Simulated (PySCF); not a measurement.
C3H7OP: NMR shielding calculation

The run: NMR shielding calculation of C3H7OP, SMILES CP1(=O)CC1. Method and program: GIAO PBE0/pcSseg-1 NMR shielding, non-relativistic, gas phase (PySCF 2.14.0).

The geometry comes from this level: GFN2-xTB. Figures and captions count atoms from 1; the log counts them from 0 in places.

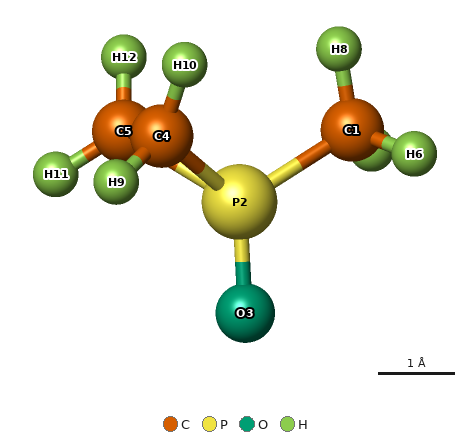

*The structure (ball-and-stick view, seen at a tilt; atoms are numbered from 1 in the order of the input).*

Bond lengths as drawn: C–C 1.57 Å, C–H 1.08 to 1.09 Å, C–P 1.81 to 1.82 Å and O–P 1.47 Å.

### Input
```
{"job": {"kind": "nmr", "xc": "PBE0", "basis": "pcSseg-1"}, "charge": 0, "multiplicity": 1}
C      1.614143     0.586622     0.322462
P      0.339936    -0.688562     0.045349
O      0.765310    -2.092923     0.091332
C     -1.307894    -0.138045     0.540156
C     -1.012453    -0.097289    -0.996243
H      2.050334     0.417420     1.304969
H      2.388946     0.460219    -0.431225
H      1.183382     1.579398     0.262687
H     -2.009336    -0.896935     0.858421
H     -1.473075     0.817569     1.014310
H     -1.539339    -0.831190    -1.590177
H     -0.998755     0.883031    -1.448068
```

The first line tells a small driver script what to run in PySCF; the rest is the geometry in Å.

Command:
```bash
OMP_NUM_THREADS=1 python <driver script> task.json out
```

### Log
```
coarse grid: 10312 points
cycle   1  E = -534.4992636627  dE =  8.114e-01  |g| = 8.940e-01  |ddm| = 3.156e+00
cycle   2  E = -533.9348850340  dE =  5.644e-01  |g| = 1.872e+00  |ddm| = 3.188e+00
cycle   3  E = -534.6443655466  dE = -7.095e-01  |g| = 2.306e-01  |ddm| = 2.611e+00
cycle   4  E = -534.6563406171  dE = -1.198e-02  |g| = 7.766e-02  |ddm| = 2.655e-01
cycle   5  E = -534.6577546561  dE = -1.414e-03  |g| = 1.611e-02  |ddm| = 6.969e-02
cycle   6  E = -534.6578155902  dE = -6.093e-05  |g| = 4.907e-03  |ddm| = 1.991e-02
cycle   7  E = -534.6578218062  dE = -6.216e-06  |g| = 6.374e-04  |ddm| = 5.471e-03
final grid: 94368 points
cycle   8  E = -534.6992175810  dE = -1.477e-05  |g| = 1.067e-02  |ddm| = 2.102e-02
cycle   9  E = -534.6991690684  dE =  4.851e-05  |g| = 1.872e-02  |ddm| = 2.482e-02
cycle  10  E = -534.6992413281  dE = -7.226e-05  |g| = 2.498e-03  |ddm| = 1.798e-02
cycle  11  E = -534.6992425373  dE = -1.209e-06  |g| = 1.610e-04  |ddm| = 1.996e-03
cycle  12  E = -534.6992425435  dE = -6.194e-09  |g| = 6.829e-05  |ddm| = 2.902e-04
cycle  13  E = -534.6992425446  dE = -1.149e-09  |g| = 2.115e-05  |ddm| = 8.703e-05
cycle  14  E = -534.6992425447  dE = -1.096e-10  |g| = 3.773e-06  |ddm| = 2.201e-05
```

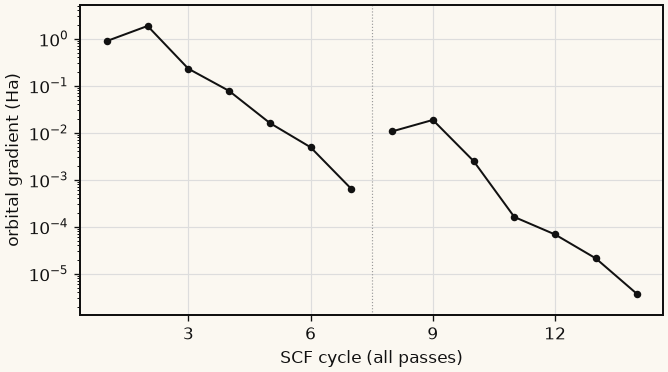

*Convergence of the self-consistent field: orbital gradient against the SCF cycle. The dotted line marks the change from a coarse to the final integration grid.*

The first 7 cycles use a coarse grid, the final grid takes over at cycle 8, and the field converges after 14 cycles in all.

```
converged SCF energy = -534.6992425447

GIAO shielding tensors (ppm)
atom      isotropic    diamagn.    paramagn.     s11        s22        s33       span
  0 C      169.818     256.526     -86.708    142.743    171.503    195.208     52.465
  1 P      400.254     964.439    -564.185    242.349    252.596    705.818    463.469
  2 O      284.076     394.047    -109.971    136.509    253.783    461.935    325.426
  3 C      175.687     259.720     -84.032    153.281    173.311    200.470     47.189
  4 C      175.646     259.732     -84.086    153.239    173.306    200.393     47.154
  5 H       29.552      29.433       0.120     25.835     27.416     35.407      9.573
  6 H       29.553      29.416       0.137     25.848     27.398     35.413      9.564
  7 H       31.424      32.029      -0.605     26.617     29.400     38.253     11.635
  8 H       30.080      31.309      -1.229     25.582     27.395     37.263     11.680
  9 H       31.000      32.820      -1.820     26.167     27.988     38.843     12.676
 10 H       30.080      31.310      -1.230     25.580     27.399     37.262     11.681
 11 H       31.003      32.821      -1.818     26.173     27.993     38.844     12.671
```

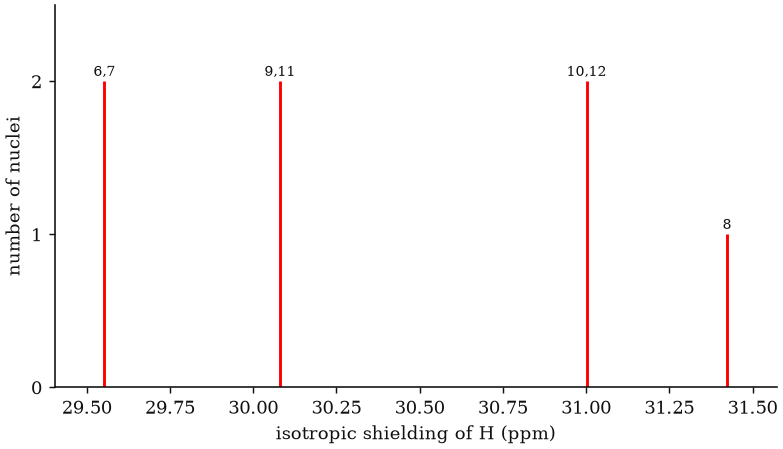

*Isotropic shieldings of the hydrogen nuclei in this fixed geometry, labelled by atom number; shielding grows to the right, so chemical shift grows to the left.*

The least shielded is H6 (29.6 ppm), the most shielded H8 (31.4 ppm).

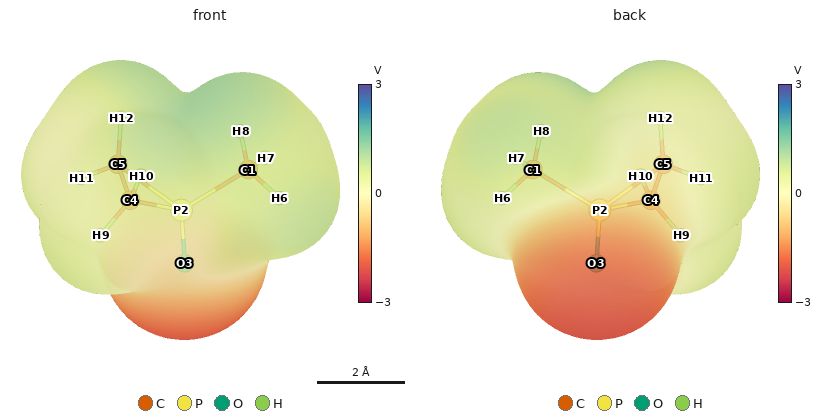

*The molecular electrostatic potential painted on the density surface at 0.001 e/bohr³, seen at a tilt and from behind; red is negative and blue positive.*

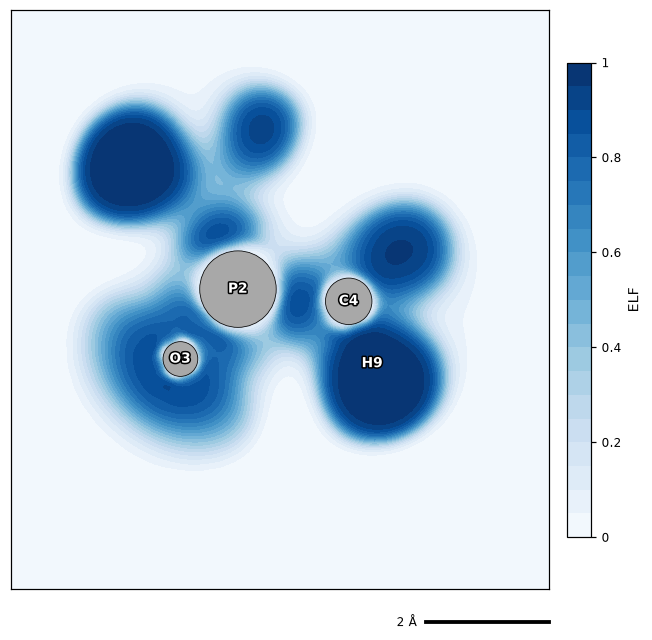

*Electron localisation function on the plane of atoms O3, P2 and C4. Grey discs, where drawn, cover atomic cores.*

Atoms in the plane: P, O, C and H. P–O (1.47 Å): the ELF peaks at about 0.80 between the atoms, which marks a polar covalent bond. C–P (1.81 Å): the ELF peaks at about 0.90 between the atoms, which marks localised, shared-pair bonding. C–H (1.08 Å): the ELF climbs to about 1 towards the hydrogen, as it does in any bond to H (a covalent bond by its length).

### Summary

- outcome: converged
- total energy: −534.699243 hartree
- HOMO: −7.04 eV
- LUMO: 0.93 eV
- dipole moment: 4.06 D
- isotropic shielding, C: 169.8 to 175.7 ppm
- isotropic shielding, P: 400.3 ppm
- isotropic shielding, O: 284.1 ppm
- isotropic shielding, H: 29.6 to 31.4 ppm
- hardware: 1 CPU thread, shared host
- wall time: 13 s
- peak memory: 0.59 GiB

Hardware used: one thread of Arm Neoverse V1. The machine was shared with other jobs.
